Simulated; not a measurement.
## Geometry relaxation, with input and output: NaCrF₃ (part 1 of 3)

NaCrF₃ (Pm-3m, 5 atoms in the cell), computed with DFT, PBE, plane waves, PAW, Ueff = 4 eV on Cr d, spin-polarised.

The structure is a generated one, with these elements put on the sites of a known structure type; it need not be a known phase. Figures and captions count atoms from 1; the log counts them from 0 in places.

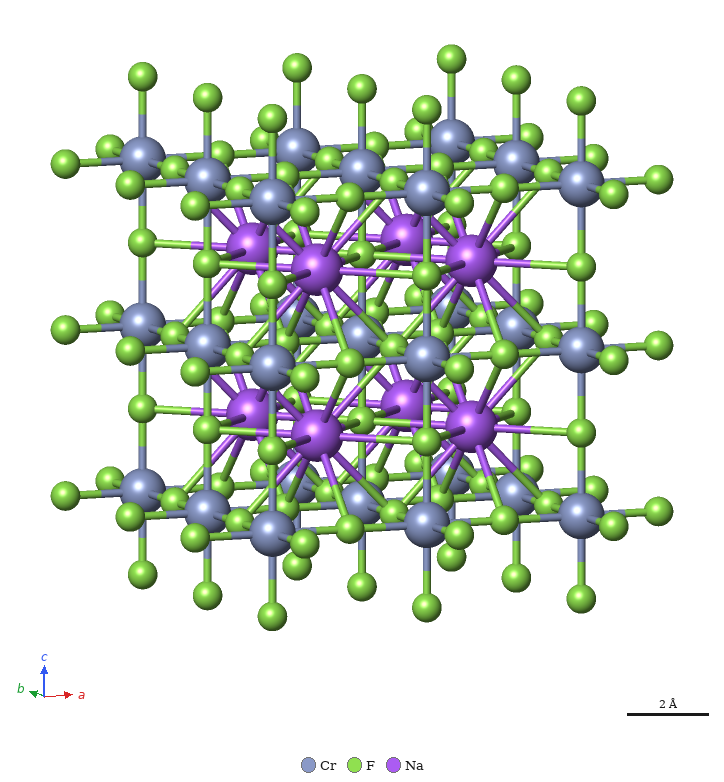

*The structure as given in the input (ball-and-stick view of the cell of the calculation, repeated 2 × 2 × 2, seen slightly off an axis; bonded neighbours outside the cell are drawn too).*

Input file
```yaml
crystal:
  lattice:
    - [4.16601967, 0.0, 0.0]
    - [0.0, 4.16601967, 0.0]
    - [0.0, 0.0, 4.16601967]
  atoms:
    - { symbol: Cr, position: [0.0, 0.0, 0.0], spin: 3.2 }
    - { symbol: F, position: [0.5, 0.0, 0.0] }
    - { symbol: F, position: [0.0, 0.5, 0.0] }
    - { symbol: F, position: [0.0, 0.0, 0.5] }
    - { symbol: Na, position: [0.5, 0.5, 0.5] }
kpoints:
  mp_grid: { grid: [4, 4, 4], shift: [0, 0, 0] }
magnetization:
  spin_polarized: true
scf:
  occupations: { method: fermi_dirac, width: 0.0254 }
hamiltonian:
  pseudopotentials: { kind: paw }
  xc: pbe
  hubbard: { sites: [{ species: Cr, l: d, u_eff: 4.0 }], double_counting: amf }
basis:
  ecutwfc: "700 eV"
  ecutrho_ratio: 8
output:
  forces: true
  stress: true
  eigenvalues: true
relax:
  max_steps: 40
  cell: {}
```

Launch command:
```bash
dft run input.yaml --threads 1 --pin off --max-ram 2560MiB --backend cpu --events-out ev --progress --plain --runs-dir out
```

Output
```
Cr: projections on atomic orbitals take those of the free atom [Ne] 3s2 3p6 3d5 4s1, of charge +0.00 (hamiltonian.pseudopotentials.projection_atoms); the dataset's partial waves leave at most 7.0e-7 of an orbital's norm unspanned inside its sphere
F: projections on atomic orbitals take those of the free atom [He] 2s2 2p5, of charge +0.00 (hamiltonian.pseudopotentials.projection_atoms); the dataset's partial waves leave at most 1.6e-8 of an orbital's norm unspanned inside its sphere
Na: projections on atomic orbitals take those of the free atom [He] 2s2 2p6 3s1, of charge +0.00 (hamiltonian.pseudopotentials.projection_atoms); the dataset's partial waves leave at most 1.8e-8 of an orbital's norm unspanned inside its sphere
Engine: dft, x86_64-unknown-linux-gnu
Pseudopotentials: kind: paw
Pseudopotential: Cr, paw, valence charge 14, recommended cutoff 420 eV (normal), Cr.paw
Pseudopotential: F, paw, valence charge 7, recommended cutoff 420 eV (normal), F.paw
Pseudopotential: Na, paw, valence charge 9, recommended cutoff 420 eV (normal), Na.paw
Functional definition: PBE
  parameter kappa = 0.804
  parameter beta = 0.06672455060314922
  exchange = pbe_x(kappa = kappa, mu = beta*pi^2/3)
  correlation = pbe_c(beta = beta)
Crystal: 5 atoms, lattice volume = 72.304 Å³
Basis set: ecut = 700 eV, 2969 PW (Γ), exchange–correlation on 108×108×108 points (8 copies of the dense FFT grid, shifted against one another)
Bands: 29, of which v1, the nominal top of the filled ones, is band 22 counted from 1 (21 counted from 0)
Symmetry: 48 space group operations
Space group: Pm-3m (ITA 221), of the structure as read, at distance tolerance 4.2e-5 Å
Magnetic group: BNS 221.92 (UNI 1594), of the structure as read, at distance tolerance 4.2e-5 Å
k-points: 10 of 64
Non-local potential: Cr, projectors of the file, l = 0: 3, l = 1: 2, l = 2: 3, l = 3: 1
Non-local potential: F, projectors of the file, l = 0: 2, l = 1: 2, l = 2: 1
Non-local potential: Na, projectors of the file, l = 0: 3, l = 1: 2, l = 2: 1
PAW form: soft (Blöchl's): semilocal exchange-correlation on the pseudo side does not see the compensation charge
PAW one-centre angular grid: Cr, 590 points (default); XC on 64 Gauss nodes
PAW one-centre angular grid: F, 110 points (default); XC on 64 Gauss nodes
PAW one-centre angular grid: Na, 110 points (default); XC on 64 Gauss nodes
Initial density: superposition of atomic densities (chi_scale 0.1, normalization cell, long waves kept (reshape's long-wave potential 0.02 eV rms))
Starting moments: Σ|m| = 3.2 μB on 1 of 5 sites
Initial wavefunctions: pseudopotential atomic-orbital guess
Functional: x = pbe(κ = 0.804, μ = 0.2195149727645171), c = pbe(β = 0.06672455060314922)
SCF iter   1: F=—  HF=-7299.432430 eV  |F-HF|=—  |Δ(HF+E_count)|=         —  Δρ=1.31e-1 (↑1.31e-1 ↓1.28e-1)  dr2=4.36e1  dr2_m=2.10e-1  M=3.625 μB ∫|m|=3.752 μB  β_m=1.00  ethr=3.10e-3  ⟨swp⟩=5.5  Hψ=2267  notcnv=0
preconditioner: auto → Resta (q_TF=auto, 2.512 Å⁻¹)  ε∞=5.2  [insulator: Δε(μ)=0.297 eV  Ē_g=11.295 eV  σ=0.025 eV  W_gap=0.68  n_scr=18 (ndim 8)  ℏωp=23.1 eV  f_vac=0.034  D(μ)=2.29/eV (n_scr^D=18)  ε∞_Penn≈5.2]
spin=Collinear: Resta preconditioning applied to the charge; magnetization (m = ρ↑ − ρ↓) channel mixes plain (no charge-response kernel on spin).
SCF iter   2: F=—  HF=-7292.965149 eV  |F-HF|=—  |Δ(HF+E_count)|=    6.47e0  Δρ=3.45e-2 (↑3.45e-2 ↓3.45e-2)  dr2=1.36e0  dr2_m=3.68e-1  M=3.949 μB ∫|m|=3.984 μB  β_m=1.00  ethr=3.10e-3  ⟨swp⟩=3.7  Hψ=1500  notcnv=0  defer=18
SCF iter   3: F=—  HF=-7292.982398 eV  |F-HF|=—  |Δ(HF+E_count)|=   1.72e-2  Δρ=1.75e-2 (↑1.75e-2 ↓1.66e-2)  dr2=7.25e-1  dr2_m=3.81e-3  M=3.953 μB ∫|m|=3.991 μB  β_m=1.00  ethr=3.09e-3  ⟨swp⟩=2.2  Hψ=859  notcnv=0  defer=21
SCF iter   4: F=—  HF=-7293.010410 eV  |F-HF|=—  |Δ(HF+E_count)|=   2.80e-2  Δρ=7.17e-3 (↑7.17e-3 ↓6.39e-3)  dr2=8.64e-2  dr2_m=1.26e-3  M=3.968 μB ∫|m|=4.003 μB  β_m=0.30  ethr=1.65e-3  ⟨swp⟩=2.9  Hψ=1264  notcnv=0  defer=24
Mixer restart at iter 4: flushing history
spin-set hold released at iteration 4 (site moments contracting): the magnetisation degrees of freedom join the quasi-Newton model from the next iteration; the mixer history was flushed
SCF iter   5: F=—  HF=-7293.066987 eV  |F-HF|=—  |Δ(HF+E_count)|=   5.66e-2  Δρ=9.49e-3 (↑9.49e-3 ↓3.90e-3)  dr2=1.37e-1  dr2_m=1.19e-2  M=3.824 μB ∫|m|=3.877 μB  β_m=0.53  ethr=1.96e-4  ⟨swp⟩=2.6  Hψ=889  notcnv=0  defer=24
SCF iter   6: F=—  HF=-7293.126211 eV  |F-HF|=—  |Δ(HF+E_count)|=   5.92e-2  Δρ=4.26e-3 (↑4.26e-3 ↓2.43e-3)  dr2=2.92e-2  dr2_m=2.29e-3  M=3.933 μB ∫|m|=3.958 μB  β_m=0.60  ethr=1.96e-4  ⟨swp⟩=2.4  Hψ=772  notcnv=0  defer=24
SCF iter   7: F=—  HF=-7293.133906 eV  |F-HF|=—  |Δ(HF+E_count)|=   7.69e-3  Δρ=2.23e-3 (↑2.23e-3 ↓1.18e-3)  dr2=1.36e-2  dr2_m=7.51e-4  M=3.839 μB ∫|m|=3.875 μB  β_m=0.66  ethr=6.63e-5  ⟨swp⟩=3.1  Hψ=1118  notcnv=0  defer=22
SCF iter   8: F=—  HF=-7293.132590 eV  |F-HF|=—  |Δ(HF+E_count)|=   1.32e-3  Δρ=3.68e-3 (↑3.68e-3 ↓6.74e-4)  dr2=1.04e-2  dr2_m=2.39e-3  M=3.926 μB ∫|m|=3.944 μB  β_m=0.83  ethr=3.09e-5  ⟨swp⟩=2.3  Hψ=827  notcnv=0  defer=23
SCF iter   9: F=—  HF=-7293.133594 eV  |F-HF|=—  |Δ(HF+E_count)|=   1.00e-3  Δρ=4.04e-3 (↑4.04e-3 ↓7.46e-4)  dr2=1.47e-2  dr2_m=2.66e-3  M=3.945 μB ∫|m|=3.962 μB  β_m=0.88  ethr=2.37e-5  ⟨swp⟩=1.9  Hψ=604  notcnv=0  defer=23
SCF iter  10: F=—  HF=-7293.132420 eV  |F-HF|=—  |Δ(HF+E_count)|=   1.17e-3  Δρ=1.40e-3 (↑1.40e-3 ↓2.08e-4)  dr2=1.86e-3  dr2_m=3.21e-4  M=3.923 μB ∫|m|=3.941 μB  β_m=0.73  ethr=2.37e-5  ⟨swp⟩=2.0  Hψ=704  notcnv=0  defer=23
SCF iter  11: F=—  HF=-7293.132275 eV  |F-HF|=—  |Δ(HF+E_count)|=   1.45e-4  Δρ=7.35e-5 (↑7.35e-5 ↓4.81e-5)  dr2=1.52e-5  dr2_m=6.64e-7  M=3.907 μB ∫|m|=3.926 μB  β_m=0.87  ethr=4.22e-6  ⟨swp⟩=2.0  Hψ=645  notcnv=0  defer=23
SCF iter  12: F=—  HF=-7293.132297 eV  |F-HF|=—  |Δ(HF+E_count)|=   2.15e-5  Δρ=1.22e-4 (↑1.22e-4 ↓2.40e-5)  dr2=1.54e-5  dr2_m=2.62e-6  M=3.907 μB ∫|m|=3.927 μB  β_m=0.87  ethr=3.44e-8  ⟨swp⟩=2.4  Hψ=809  notcnv=0  defer=23
SCF iter  13: F=—  HF=-7293.132296 eV  |F-HF|=—  |Δ(HF+E_count)|=   3.65e-7  Δρ=3.01e-5 (↑3.01e-5 ↓5.75e-6)  dr2=9.51e-7  dr2_m=1.50e-7  M=3.906 μB ∫|m|=3.926 μB  β_m=0.93  ethr=3.44e-8  ⟨swp⟩=1.1  Hψ=560  notcnv=0  defer=23
SCF iter  14: F=-7293.132296 eV  HF=-7293.132296 eV  |F-HF|=3.11e-9  |Δ(HF+E_count)|=   4.57e-8  Δρ=3.67e-6 (↑3.67e-6 ↓2.41e-6)  dr2=2.05e-8  dr2_m=1.74e-9  M=3.906 μB ∫|m|=3.926 μB  ethr=2.27e-10  ⟨swp⟩=6.2  Hψ=2079  notcnv=0
SCF 1 converged in 14 iterations: F = -7293.132296 eV  dr2 = 2.05e-8
  greatest PAW one-centre occupation: 1.000 electrons in one spin orbital (limit 2), on the Cr atom at site 0 (counted from 0), in its partial waves of l = 0
relax step   1: F+E_penalty+E_count = -7293.13229632 eV  Δ(F+E_penalty+E_count) = +0.000e0 eV  max|allowed force component| = 8.940e-29 eV/Å  Δτ_max = 0.0000 Å  P = -2.087 GPa  Ω = 72.304 Å³  (14 SCF iters, dr2 threshold 1.00e-7 eV, accepted)
Crystal: 5 atoms, lattice volume = 70.980 Å³
Basis set: ecut = 700 eV, 2945 PW (Γ), exchange–correlation on 108×108×108 points (8 copies of the dense FFT grid, shifted against one another)
Initial density: handed on by an earlier stage of this run
Starting moments: Σ|m| = 3.2 μB on 1 of 5 sites; this step starts from the density that it was given
Initial wavefunctions: those handed on with the density
iter 1 solved again at ethr=1.30e-5 eV; its pass at ethr=3.10e-3 eV (dr2=5.74e-3 eV) is discarded
SCF iter   1: F=—  HF=-7293.146029 eV  |F-HF|=—  |Δ(HF+E_count)|=         —  Δρ=1.62e-3 (↑1.62e-3 ↓1.06e-3)  dr2=5.65e-3  dr2_m=1.82e-4  M=3.910 μB ∫|m|=3.928 μB  β_m=0.30  ethr=1.30e-5  ⟨swp⟩=1.0  Hψ=2673  notcnv=0
preconditioner: auto → Resta (q_TF=auto, 2.519 Å⁻¹)  ε∞=3.3  [insulator: Δε(μ)=0.148 eV  Ē_g=16.907 eV  σ=0.025 eV  W_gap=0.68  n_scr=18 (ndim 8)  ℏωp=25.7 eV  f_vac=0.198  D(μ)=6.53/eV (n_scr^D=80)  ε∞_Penn≈3.3]
spin=Collinear: Resta preconditioning applied to the charge; magnetization (m = ρ↑ − ρ↓) channel mixes plain (no charge-response kernel on spin).
SCF iter   2: F=—  HF=-7293.145745 eV  |F-HF|=—  |Δ(HF+E_count)|=   2.84e-4  Δρ=3.05e-3 (↑3.05e-3 ↓7.37e-4)  dr2=6.77e-3  dr2_m=1.90e-3  M=3.846 μB ∫|m|=3.877 μB  β_m=0.17  ethr=1.29e-5  ⟨swp⟩=2.0  Hψ=735  notcnv=0
preconditioner: auto → none  [metal: Δε(μ)=0.032 eV  Ē_g=16.911 eV  σ=0.025 eV  W_gap=0.30  n_scr=18 (ndim 8)  ℏωp=25.7 eV  f_vac=0.198  D(μ)=5.99/eV (n_scr^D=80)]
SCF iter   3: F=—  HF=-7293.145316 eV  |F-HF|=—  |Δ(HF+E_count)|=   4.29e-4  Δρ=1.34e-3 (↑1.34e-3 ↓5.75e-4)  dr2=1.11e-3  dr2_m=4.61e-4  M=3.870 μB ∫|m|=3.894 μB  β_m=0.42  ethr=1.29e-5  ⟨swp⟩=1.8  Hψ=638  notcnv=0
SCF iter   4: F=—  HF=-7293.145259 eV  |F-HF|=—  |Δ(HF+E_count)|=   5.67e-5  Δρ=9.23e-4 (↑9.23e-4 ↓3.11e-4)  dr2=5.86e-4  dr2_m=2.01e-4  M=3.869 μB ∫|m|=3.894 μB  β_m=0.45  ethr=2.53e-6  ⟨swp⟩=1.1  Hψ=582  notcnv=0
SCF iter   5: F=—  HF=-7293.145218 eV  |F-HF|=—  |Δ(HF+E_count)|=   4.15e-5  Δρ=2.38e-4 (↑2.38e-4 ↓5.94e-5)  dr2=4.09e-5  dr2_m=1.24e-5  M=3.874 μB ∫|m|=3.898 μB  β_m=0.57  ethr=1.33e-6  ⟨swp⟩=1.4  Hψ=693  notcnv=0
SCF iter   6: F=—  HF=-7293.145231 eV  |F-HF|=—  |Δ(HF+E_count)|=   1.30e-5  Δρ=6.63e-5 (↑6.63e-5 ↓1.94e-5)  dr2=3.31e-6  dr2_m=1.00e-6  M=3.875 μB ∫|m|=3.899 μB  β_m=0.76  ethr=9.30e-8  ⟨swp⟩=1.0  Hψ=580  notcnv=0
SCF iter   7: F=-7293.145231 eV  HF=-7293.145231 eV  |F-HF|=2.77e-7  |Δ(HF+E_count)|=   1.84e-7  Δρ=1.72e-5 (↑1.72e-5 ↓7.99e-6)  dr2=3.44e-7  dr2_m=4.57e-8  M=3.876 μB ∫|m|=3.900 μB  ethr=1.14e-9  ⟨swp⟩=2.6  Hψ=1798  notcnv=0
SCF 2 converged in 7 iterations: F = -7293.145231 eV  dr2 = 3.44e-7
relax step   2: F+E_penalty+E_count = -7293.14523080 eV  Δ(F+E_penalty+E_count) = -1.293e-2 eV  max|allowed force component| = 1.613e-29 eV/Å  Δτ_max = 0.0000 Å  P = -1.009 GPa  Ω = 70.980 Å³  energy of the carried Pulay correction = +6.062e-5 eV  (7 SCF iters, dr2 threshold 5.00e-7 eV, accepted)
[... from here on the SCF iterations and repeated set-up lines of each step are left out, up to the last step ...]
SCF 3 converged in 7 iterations: F = -7293.148884 eV  dr2 = 4.35e-7
relax step   3: F+E_penalty+E_count = -7293.14888415 eV  Δ(F+E_penalty+E_count) = -3.653e-3 eV  max|allowed force component| = 4.344e-29 eV/Å  Δτ_max = 0.0000 Å  P = +0.066 GPa  Ω = 69.784 Å³  energy of the carried Pulay correction = +1.164e-4 eV  (7 SCF iters, dr2 threshold 5.00e-7 eV, accepted)
SCF 4 converged in 7 iterations: F = -7293.148895 eV  dr2 = 8.79e-10
relax step   4: F+E_penalty+E_count = -7293.14889517 eV  Δ(F+E_penalty+E_count) = -1.102e-5 eV  max|allowed force component| = 1.482e-29 eV/Å  Δτ_max = 0.0000 Å  P = -0.001 GPa  Ω = 69.854 Å³  energy of the carried Pulay correction = +1.131e-4 eV  (7 SCF iters, dr2 threshold 1.10e-8 eV, accepted)
SCF 5 converged in 6 iterations: F = -7293.148777 eV  dr2 = 4.25e-12
relax step   5: F+E_penalty+E_count = -7293.14877721 eV  Δ(F+E_penalty+E_count) = +1.180e-4 eV  max|allowed force component| = 7.941e-30 eV/Å  Δτ_max = 0.0000 Å  P = +0.002 GPa  Ω = 69.854 Å³  stress off target by 1.56e-3 GPa  SCF on the basis re-selected at this cell (its energy is not comparable with the rows above)  (6 SCF iters)
SCF 1 converged in 25 iterations: F = -7293.148777 eV  dr2 = 2.49e-9
SCF 2 converged in 7 iterations: F = -7293.404231 eV  dr2 = 1.30e-8
SCF 3 converged in 2 iterations: F = -7293.404231 eV  dr2 = 4.59e-10
SCF 4 converged in 7 iterations: F = -7294.421647 eV  dr2 = 8.28e-9
SCF 5 converged in 2 iterations: F = -7294.421647 eV  dr2 = 1.18e-9
SCF 6 converged in 7 iterations: F = -7294.620060 eV  dr2 = 2.84e-9
SCF 7 converged in 2 iterations: F = -7294.620060 eV  dr2 = 3.75e-10
SCF 8 converged in 7 iterations: F = -7294.629678 eV  dr2 = 2.52e-9
SCF 9 converged in 2 iterations: F = -7294.629678 eV  dr2 = 4.04e-10
SCF 10 converged in 10 iterations: F = -7294.629678 eV  dr2 = 3.09e-12
```

Cost: the run behind this (5 atoms in its input) took 4.7 min of wall time on one thread of Intel Xeon 6975P-C (Granite Rapids). The host was shared, and the program was a development build.
